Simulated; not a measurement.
Input file:

```
crystal:
  lattice:
    - [0.0, 2.8330850955, 2.8614159464]
    - [2.8330850955, 0.0, 2.8614159464]
    - [2.8330850955, 2.8330850955, 0.0]
  atoms:
    - { symbol: Ga, position: [0.0, 0.0, 0.0] }
    - { symbol: As, position: [0.25, 0.25, 0.25] }
kpoints:
  mp_grid: { grid: [8, 8, 8] }
  band_path:
    path:
      - [0.0, 0.0, 0.0]
      - [-0.5, -0.5, 0.0]
      - [-0.375, -0.375, 0.25]
      - [-0.375, 0.0, 0.375]
      - [0.0, 0.0, 0.5]
      - [-0.5, -0.25, 0.25]
    npoints: 1
hamiltonian:
  xc: r2scan
scf:
  occupations: { method: fixed }
  n_extra_bands: 4
output:
  forces: true
  stress: true
  eigenvalues: true
  write_density: true
  write_potential: true
  elf: true
  volumetric_format: npy
```

Run with:

```sh
dft run input.yaml --threads 2 --pin off --max-ram 18432MiB --backend cpu --events-out ev --progress --plain --runs-dir out
```

Below, planes, directions and counts refer to the conventional cell (a = 4.01 Å, b = 4.01 Å, c = 5.72 Å, α = 90.00°, β = 90.00°, γ = 90.00°).

Space group I-4m2; started from the zincblende prototype, which need not be the ambient phase; changed on purpose from its base cell (uniaxial z strain +1.0%).

All numbers below come from DFT, r2SCAN, plane waves, PAW.

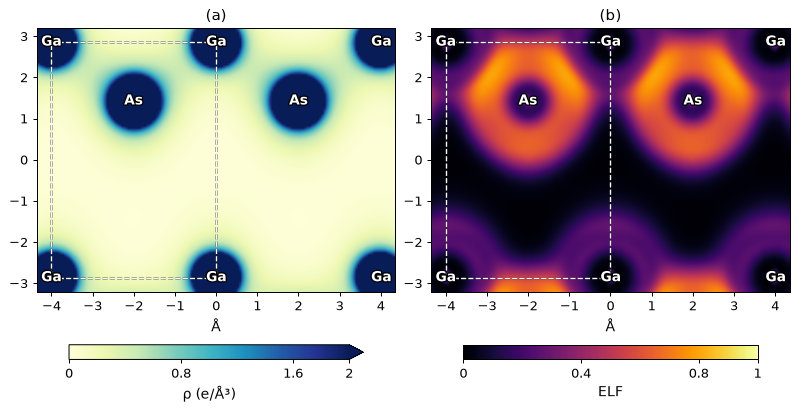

GaAs. (a) valence electron density; (b) ELF on the (100) plane of the conventional cell.

In a PAW calculation such maps are meaningful between the atoms, not at the nuclei.

> Read the bonding off the picture.

Atoms in the plane: Ga and As. Ga–As (2.46 Å): ρ at the midpoint is about 0.5 e/Å³; the ELF peaks at about 0.80 between the atoms; a shared electron pair. Between the atoms the lowest density in this plane is 0.01 e/Å³. The features right at Ga lie inside the PAW spheres, where the map follows smoothed inner orbitals and isn't to be read closely.

> Does the calculation make it a metal, or give it a gap?

It is gapped, with a Kohn–Sham gap of 0.86 eV on the k-point mesh (the band edges may lie off the mesh, which would make the gap smaller).

Time and hardware: the r2SCAN single point behind this (2 atoms in its input) took 4.4 s (wall time) on 2 threads of AMD EPYC 7R13 (Zen 3), with a peak memory of 0.65 GiB. The host was shared with other jobs. The program was a development build.
